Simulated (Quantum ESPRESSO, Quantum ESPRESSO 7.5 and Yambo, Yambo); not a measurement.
# BiSI (2H monolayer (Janus)): G0W0 with Yambo, start to end

How does a plane-wave GW calculation on BiSI (2H monolayer (Janus)) run from the first input to the gap?

Method: PBE and many-body steps on it, plane waves, in Quantum ESPRESSO 7.5 and Yambo 5.3.0.

## (1) Starting point

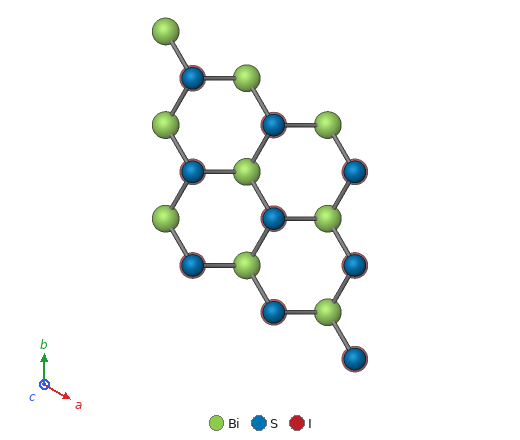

The starting structure, seen from above (bismuth green, sulfur blue, iodine red). 3×3×1 cells are drawn.

The cell holds 3 atoms: 1 Bi, 1 S and 1 I. Its edges and angles: a = 4.086 Å, b = 4.086 Å, c = 16.000 Å, α = 90.0°, β = 90.0°, γ = 120.0°. Vacuum lies along c.

The structure was relaxed with PBE. The runs that relaxed it are not among those shown. Spin-orbit coupling is left out unless a step names it.

## (2) Ground state

This step: Quantum ESPRESSO 7.5; DFT, PBE, plane waves, norm-conserving pseudopotentials.

The ground-state density comes first.

pw.in

```
&control
  calculation = 'scf'
  prefix = 'x'
  outdir = 'o'
  pseudo_dir = 'pseudo'
/
&system
  ibrav = 0
  nat = 3
  ntyp = 3
  ecutwfc = 76.0
  nbnd = 32
  force_symmorphic = .true.
/
&electrons
  conv_thr = 1e-10
  electron_maxstep = 80
  mixing_beta = 0.5
/
ATOMIC_SPECIES
  Bi 208.98 Bi.upf
  S 32.06 S.upf
  I 126.9 I.upf
CELL_PARAMETERS angstrom
  4.0858481779 0.0000000000 0.0000000000
  -2.0429240890 3.5384483181 0.0000000000
  0.0000000000 0.0000000000 16.0000000000
ATOMIC_POSITIONS crystal
  Bi 0.3333333333 0.6666666667 0.5171880968
  S 0.6666666667 0.3333333333 0.6097089142
  I 0.6666666667 0.3333333333 0.3731029890
K_POINTS automatic
  9 9 1 0 0 0
```

Command:

```
> OMP_NUM_THREADS=1 mpirun -n 4 pw.x -nk 4 -in pw.in > pw.out
```

What it wrote:

```text
Program PWSCF v.7.5 starts

     This program is part of the open-source Quantum ESPRESSO suite
     for quantum simulation of materials; please cite
         "P. Giannozzi et al., J. Phys.:Condens. Matter 21 395502 (2009);
         "P. Giannozzi et al., J. Phys.:Condens. Matter 29 465901 (2017);
         "P. Giannozzi et al., J. Chem. Phys. 152 154105 (2020);
     in publications or presentations arising from this work. More details at
     Message from routine setup:
     using ibrav=0 with symmetry is DISCOURAGED, use correct ibrav instead

     G-vector sticks info

     bravais-lattice index     =            0
     lattice parameter (alat)  =       7.7211  a.u.
     unit-cell volume          =    1561.0315 (a.u.)^3
     number of atoms/cell      =            3
     number of atomic types    =            3
     number of electrons       =        54.00
     number of Kohn-Sham states=           32
     kinetic-energy cutoff     =      76.0000  Ry
     charge density cutoff     =     304.0000  Ry
     scf convergence threshold =      1.0E-10
     mixing beta               =       0.5000
     number of iterations used =            8  plain     mixing
     Exchange-correlation= PBE
                           (   1   4   3   4   0   0   0)

     celldm(1)=   7.721134  celldm(2)=   0.000000  celldm(3)=   0.000000
     celldm(4)=   0.000000  celldm(5)=   0.000000  celldm(6)=   0.000000

     crystal axes: (cart. coord. in units of alat)
               a(1) = (   1.000000   0.000000   0.000000 )
               a(2) = (  -0.500000   0.866025   0.000000 )
               a(3) = (   0.000000   0.000000   3.915956 )

     reciprocal axes: (cart. coord. in units 2 pi/alat)
               b(1) = (  1.000000  0.577350 -0.000000 )
               b(2) = (  0.000000  1.154701  0.000000 )
               b(3) = (  0.000000 -0.000000  0.255366 )
     Pseudo is Norm-conserving + core correction, Zval = 23.0
     Generated using ONCVPSP code by D. R. Hamann
     Using radial grid of 1484 points,  7 beta functions with:
     Pseudo is Norm-conserving + core correction, Zval =  6.0
     Generated using ONCVPSP code by D. R. Hamann
     Using radial grid of 1146 points,  6 beta functions with:
     Pseudo is Norm-conserving + core correction, Zval = 25.0
     Generated using ONCVPSP code by D. R. Hamann
     Using radial grid of 1188 points,  8 beta functions with:
     Bi               23.00   208.98000     Bi( 1.00)
     S                 6.00    32.06000     S ( 1.00)
     I                25.00   126.90000     I ( 1.00)

      6 Sym. Ops. (no inversion) found

   Cartesian axes

     site n.     atom                  positions (alat units)
         1        Bi     tau(   1) = (  -0.0000000   0.5773503   2.0252856  )
         2        S      tau(   2) = (   0.5000000   0.2886751   2.3875930  )
         3        I      tau(   3) = (   0.5000000   0.2886751   1.4610547  )

     number of k points=    12
                       cart. coord. in units 2pi/alat
        k(    1) = (   0.0000000   0.0000000   0.0000000), wk =   0.0246914
        k(    2) = (   0.0000000   0.1283001   0.0000000), wk =   0.1481481
        k(    3) = (   0.0000000   0.2566001   0.0000000), wk =   0.1481481
        k(    4) = (   0.0000000   0.3849002   0.0000000), wk =   0.1481481
        k(    5) = (   0.0000000   0.5132002   0.0000000), wk =   0.1481481
        k(    6) = (   0.1111111   0.1924501   0.0000000), wk =   0.1481481
        k(    7) = (   0.1111111   0.3207501   0.0000000), wk =   0.2962963
        k(    8) = (   0.1111111   0.4490502   0.0000000), wk =   0.2962963
        k(    9) = (   0.1111111   0.5773503   0.0000000), wk =   0.1481481
        k(   10) = (   0.2222222   0.3849002   0.0000000), wk =   0.1481481
        k(   11) = (   0.2222222   0.5132002   0.0000000), wk =   0.2962963
        k(   12) = (   0.3333333   0.5773503   0.0000000), wk =   0.0493827

     Dense  grid:   139871 G-vectors     FFT dimensions: (  45,  45, 180)

     Initial potential from superposition of free atoms

     starting charge      53.9990, renormalised to      54.0000
     Starting wfcs are   30 randomized atomic wfcs +    2 random wfcs

     per-process dynamical memory:   118.5 Mb

     Self-consistent Calculation

     iteration #  1     ecut=    76.00 Ry     beta= 0.50

     Threshold (ethr) on eigenvalues was too large:
     Diagonalizing with lowered threshold

     total energy              =   -1111.90231704 Ry
     estimated scf accuracy    <       0.26374365 Ry

     iteration #  2     ecut=    76.00 Ry     beta= 0.50

     total energy              =   -1111.89478663 Ry
     estimated scf accuracy    <       0.57279448 Ry

     iteration #  3     ecut=    76.00 Ry     beta= 0.50

     total energy              =   -1111.97682993 Ry
     estimated scf accuracy    <       0.26267571 Ry

     iteration #  4     ecut=    76.00 Ry     beta= 0.50

     total energy              =   -1112.00486442 Ry
     estimated scf accuracy    <       0.00830079 Ry

     iteration #  5     ecut=    76.00 Ry     beta= 0.50

     total energy              =   -1112.00586236 Ry
     estimated scf accuracy    <       0.00054315 Ry

     iteration #  6     ecut=    76.00 Ry     beta= 0.50

     total energy              =   -1112.00591495 Ry
     estimated scf accuracy    <       0.00005489 Ry

     iteration #  7     ecut=    76.00 Ry     beta= 0.50

     total energy              =   -1112.00592356 Ry
     estimated scf accuracy    <       0.00000113 Ry

     iteration #  8     ecut=    76.00 Ry     beta= 0.50

     total energy              =   -1112.00592396 Ry
     estimated scf accuracy    <       0.00000014 Ry

     iteration #  9     ecut=    76.00 Ry     beta= 0.50

     total energy              =   -1112.00592400 Ry
     estimated scf accuracy    <          9.5E-09 Ry

     iteration # 10     ecut=    76.00 Ry     beta= 0.50

     total energy              =   -1112.00592400 Ry
     estimated scf accuracy    <          1.0E-09 Ry

     iteration # 11     ecut=    76.00 Ry     beta= 0.50

     End of self-consistent calculation

          k = 0.0000 0.0000 0.0000 ( 17531 PWs)   bands (ev):

  -174.9153-153.8804-121.7837-121.7685-121.7685 -91.9651 -91.9651 -91.9439
   -44.1809 -44.1695 -44.1695 -44.1685 -44.1685 -23.2353 -23.2353 -23.1998
   -23.1870 -23.1870 -13.7414 -12.1439  -8.9938  -2.3065  -1.8683  -1.8683
    -1.2613  -0.4271  -0.4271   1.7547   2.1435   2.1435   5.1301   5.7444

          k = 0.0000 0.1283 0.0000 ( 17507 PWs)   bands (ev):

  -174.9153-153.8804-121.7838-121.7685-121.7685 -91.9651 -91.9651 -91.9439
   -44.1807 -44.1708 -44.1670 -44.1638 -44.1629 -23.2361 -23.2318 -23.1979
   -23.1891 -23.1874 -13.6316 -12.0863  -9.0811  -2.7903  -2.0236  -1.9300
    -1.1480  -0.7367  -0.5195   1.8265   2.2027   2.3146   5.2934   5.8298

          k = 0.0000 0.2566 0.0000 ( 17461 PWs)   bands (ev):

  -174.9153-153.8804-121.7838-121.7684-121.7684 -91.9652 -91.9651 -91.9439
   -44.1757 -44.1700 -44.1679 -44.1562 -44.1536 -23.2386 -23.2230 -23.1954
   -23.1915 -23.1885 -13.3152 -11.9333  -9.3694  -3.4974  -2.3684  -2.3161
    -1.5029  -0.8680  -0.7228   1.5848   2.6323   2.6963   5.5456   6.0528

          k = 0.0000 0.3849 0.0000 ( 17472 PWs)   bands (ev):

     [... further k-points ...]

     highest occupied, lowest unoccupied level (ev):    -0.4271    1.1840

!    total energy              =   -1112.00592400 Ry
     estimated scf accuracy    <          8.0E-11 Ry

     The total energy is the sum of the following terms:
     one-electron contribution =   -2467.23945422 Ry
     hartree contribution      =    1193.44677586 Ry
     xc contribution           =    -157.04831865 Ry
     ewald contribution        =     318.83507300 Ry

     convergence has been achieved in  11 iterations

     XML data file, charge density, pseudopotentials, collected wavefunctions

=------------------------------------------------------------------------------=
   JOB DONE.
=------------------------------------------------------------------------------=
```

It took 41 s on 4 MPI ranks of Arm Neoverse V1, shared host; peak memory 0.79 GiB.

Numbers from this step:

```yaml
total_energy: -15129.6114 eV
gap: 1.611 eV
k_of_the_valence_top: 0, 0, 0
k_of_the_conduction_bottom: 0, 0.4444, 0
least_direct_gap: 2.182 eV
```

The gap is indirect, with the least direct gap 0.57 eV higher.

## (3) Bands along the symmetry lines

The cheap functional maps the bands first; the places of the edges decide which points the dearer methods must see.

pw.in

```
&control
  calculation = 'bands'
  prefix = 'x'
  outdir = 'o'
  pseudo_dir = 'pseudo'
/
&system
  ibrav = 0
  nat = 3
  ntyp = 3
  ecutwfc = 76.0
  nbnd = 33
  force_symmorphic = .true.
/
&electrons
  conv_thr = 1e-9
  electron_maxstep = 80
  diago_full_acc = .true.
  diago_thr_init = 5e-6
/
ATOMIC_SPECIES
  Bi 208.98 Bi.upf
  S 32.06 S.upf
  I 126.9 I.upf
CELL_PARAMETERS angstrom
  4.0858481779 0.0000000000 0.0000000000
  -2.0429240890 3.5384483181 0.0000000000
  0.0000000000 0.0000000000 16.0000000000
ATOMIC_POSITIONS crystal
  Bi 0.3333333333 0.6666666667 0.5171880968
  S 0.6666666667 0.3333333333 0.6097089142
  I 0.6666666667 0.3333333333 0.3731029890
K_POINTS crystal
  25
  0.00000000 0.00000000 0.00000000 1
  0.06250000 0.00000000 0.00000000 1
  0.12500000 0.00000000 0.00000000 1
  0.18750000 0.00000000 0.00000000 1
  0.25000000 0.00000000 0.00000000 1
  0.31250000 0.00000000 0.00000000 1
  0.37500000 0.00000000 0.00000000 1
  0.43750000 0.00000000 0.00000000 1
  0.50000000 0.00000000 0.00000000 1
  0.47916667 0.04166667 0.00000000 1
  0.45833333 0.08333333 0.00000000 1
  0.43750000 0.12500000 0.00000000 1
  0.41666666 0.16666666 0.00000000 1
  0.39583333 0.20833333 0.00000000 1
  0.37500000 0.25000000 0.00000000 1
  0.35416666 0.29166666 0.00000000 1
  0.33333333 0.33333333 0.00000000 1
  0.29166666 0.29166666 0.00000000 1
  0.25000000 0.25000000 0.00000000 1
  0.20833333 0.20833333 0.00000000 1
  0.16666666 0.16666666 0.00000000 1
  0.12500000 0.12500000 0.00000000 1
  0.08333333 0.08333333 0.00000000 1
  0.04166667 0.04166667 0.00000000 1
  0.00000000 0.00000000 0.00000000 1
```

What it wrote:

```text
[banner, memory and clock lines left out]
Program PWSCF v.7.5 starts

     Atomic positions and unit cell read from directory:
     o/x.save/

     Message from routine setup:
     using ibrav=0 with symmetry is DISCOURAGED, use correct ibrav instead

     G-vector sticks info

     bravais-lattice index     =            0
     lattice parameter (alat)  =       7.7211  a.u.
     unit-cell volume          =    1561.0315 (a.u.)^3
     number of atoms/cell      =            3
     number of atomic types    =            3
     number of electrons       =        54.00
     number of Kohn-Sham states=           33
     kinetic-energy cutoff     =      76.0000  Ry
     charge density cutoff     =     304.0000  Ry
     Exchange-correlation= PBE
                           (   1   4   3   4   0   0   0)

     celldm(1)=   7.721134  celldm(2)=   0.000000  celldm(3)=   0.000000
     celldm(4)=   0.000000  celldm(5)=   0.000000  celldm(6)=   0.000000

     crystal axes: (cart. coord. in units of alat)
               a(1) = (   1.000000   0.000000   0.000000 )
               a(2) = (  -0.500000   0.866025   0.000000 )
               a(3) = (   0.000000   0.000000   3.915956 )

     reciprocal axes: (cart. coord. in units 2 pi/alat)
               b(1) = (  1.000000  0.577350 -0.000000 )
               b(2) = (  0.000000  1.154701  0.000000 )
               b(3) = (  0.000000 -0.000000  0.255366 )
     Pseudo is Norm-conserving + core correction, Zval = 23.0
     Generated using ONCVPSP code by D. R. Hamann
     Using radial grid of 1484 points,  7 beta functions with:
     Pseudo is Norm-conserving + core correction, Zval =  6.0
     Generated using ONCVPSP code by D. R. Hamann
     Using radial grid of 1146 points,  6 beta functions with:
     Pseudo is Norm-conserving + core correction, Zval = 25.0
     Generated using ONCVPSP code by D. R. Hamann
     Using radial grid of 1188 points,  8 beta functions with:
     Bi               23.00   208.98000     Bi( 1.00)
     S                 6.00    32.06000     S ( 1.00)
     I                25.00   126.90000     I ( 1.00)

      6 Sym. Ops. (no inversion) found

   Cartesian axes

     site n.     atom                  positions (alat units)
         1        Bi     tau(   1) = (  -0.0000000   0.5773503   2.0252856  )
         2        S      tau(   2) = (   0.5000000   0.2886751   2.3875930  )
         3        I      tau(   3) = (   0.5000000   0.2886751   1.4610547  )

     number of k points=    25
                       cart. coord. in units 2pi/alat
        k(    1) = (   0.0000000   0.0000000   0.0000000), wk =   0.0800000
        k(    2) = (   0.0625000   0.0360844   0.0000000), wk =   0.0800000
        k(    3) = (   0.1250000   0.0721688   0.0000000), wk =   0.0800000
[...]
[... 13 further rows ...]
        k(   24) = (   0.0416667   0.0721688   0.0000000), wk =   0.0800000
        k(   25) = (   0.0000000   0.0000000   0.0000000), wk =   0.0800000

     Dense  grid:   139871 G-vectors     FFT dimensions: (  45,  45, 180)

     The potential is recalculated from file :
     o/x.save/charge-density

     Starting wfcs are   30 randomized atomic wfcs +    3 random wfcs

     Band Structure Calculation

     End of band structure calculation

          k = 0.0000 0.0000 0.0000 ( 17531 PWs)   bands (ev):

  -174.9153-153.8805-121.7838-121.7685-121.7685 -91.9652 -91.9652 -91.9440
   -44.1810 -44.1695 -44.1695 -44.1686 -44.1686 -23.2354 -23.2354 -23.1999
   -23.1870 -23.1870 -13.7414 -12.1440  -8.9938  -2.3066  -1.8683  -1.8683
    -1.2613  -0.4271  -0.4271   1.7547   2.1435   2.1435   5.1301   5.7445
     6.1536

          k = 0.0625 0.0361 0.0000 ( 17511 PWs)   bands (ev):

  -174.9153-153.8805-121.7838-121.7685-121.7685 -91.9652 -91.9652 -91.9440
[...]
6.2893

          k = 0.1250 0.0722 0.0000 ( 17495 PWs)   bands (ev):

  -174.9153-153.8805-121.7838-121.7685-121.7685 -91.9652 -91.9652 -91.9440
[...]
6.5762

[...]
k = 0.0417 0.0722 0.0000 ( 17497 PWs)   bands (ev):

  -174.9153-153.8805-121.7838-121.7685-121.7685 -91.9652 -91.9652 -91.9440
[...]
6.3297

          k = 0.0000 0.0000 0.0000 ( 17531 PWs)   bands (ev):

  -174.9153-153.8805-121.7838-121.7685-121.7685 -91.9652 -91.9652 -91.9440
[...]
-23.1870 -23.1870 -13.7414 -12.1440  -8.9938  -2.3066  -1.8683  -1.8683
    -1.2613  -0.4271  -0.4271   1.7547   2.1435   2.1435   5.1301   5.7445
     6.1538

     XML data file, pseudopotentials, collected wavefunctions
```

It took 22 s on 4 MPI ranks; peak memory 0.6 GiB; 89 s of CPU time.

This step gave:

```yaml
gap: 1.580 eV
k_of_the_valence_top: 0, 0, 0
k_of_the_conduction_bottom: 0.5, 0, 0
least_direct_gap: 2.182 eV
```

The gap is 1.580 eV, −0.031 eV from the run before at this level.

Electronic bands along the path, in eV, zero at the top of the highest filled band:

| point | band 24 | band 25 | band 26 | band 27 | band 28 | band 29 | band 30 | band 31 |
| --- | --- | --- | --- | --- | --- | --- | --- | --- |
| Γ | -1.44 | -0.83 | 0.00 | 0.00 | 2.18 | 2.57 | 2.57 | 5.56 |
| M | -2.49 | -1.20 | -0.71 | -0.63 | 1.58 | 3.25 | 3.35 | 6.47 |
| K | -2.98 | -1.88 | -0.73 | -0.59 | 1.94 | 3.71 | 3.80 | 7.61 |
| Γ | -1.44 | -0.83 | 0.00 | 0.00 | 2.18 | 2.57 | 2.57 | 5.56 |

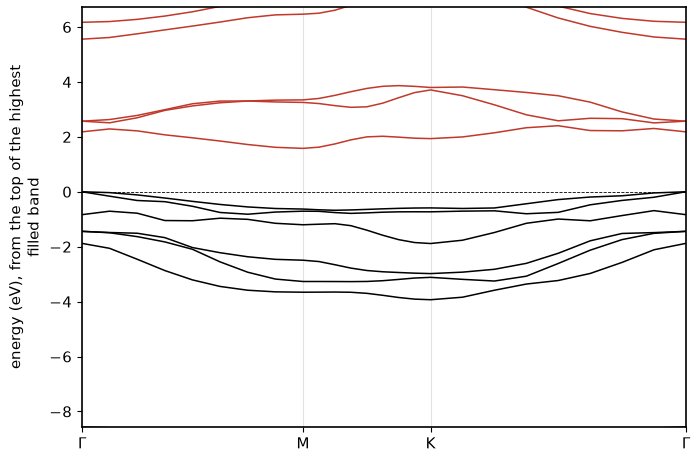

Electronic bands along the path; lines of filled and empty bands in two colours.

(Part 1 of 3 ends here.)

[Paths, hosts, dates, memory and timing lines, banners, echoed tables and standing remarks are left out of the program output.]

[Logs are printed without paths, hosts, clocks, repeated set-up lines and the standing remarks that a program may print on its own settings, such as how far it seeks lower states.]

[Runs of the session that timed out or met a known fault of the program may be left out.]

[Hosts, paths, dates, database ids (printed as entryN), source tags and the programs' standing remarks are cut or masked in the printed files.]
